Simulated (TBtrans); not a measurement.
# Eigenchannels: B chain with one Li atom in line

The transmission of a B chain with one Li atom in line is taken apart here into eigenchannels, independent ways through the junction (PBE in SIESTA and TBtrans, DZP basis). They are numbered by size at each energy, so that one number can stand for different waves at different energies. Both spins are treated alike.

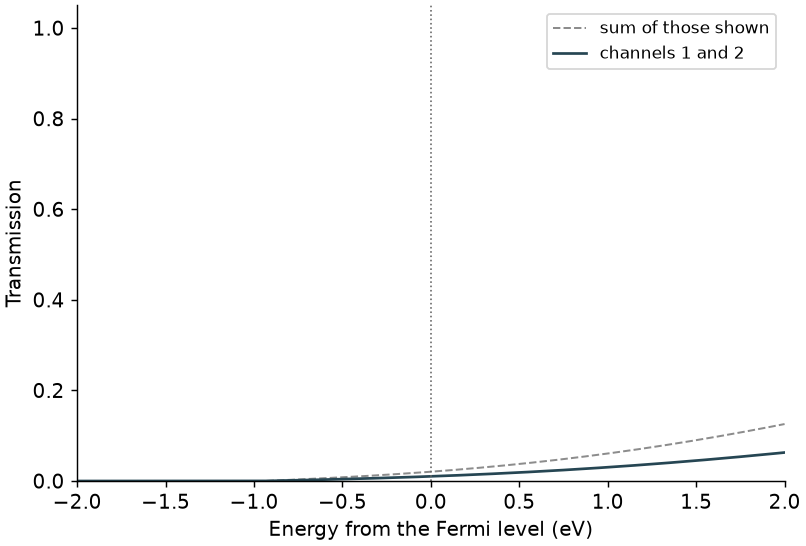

At the Fermi level channel 1, channel 2 and channel 3 pass 0.01, 0.01 and 0.00 of an electron wave for each spin. The leads are straight, evenly spaced chains, which a free chain of such atoms needn't be.

Values given without a source come from calculations.

Cost of the run (TBtrans, transmission, PBE, LiB14, 15 atoms, k-mesh 1×1×2, basis DZP, transverse mesh 1×1): 2.8 s of wall time on 2 MPI ranks of Arm Neoverse V1, shared host. The earlier runs whose files it reads are not counted.
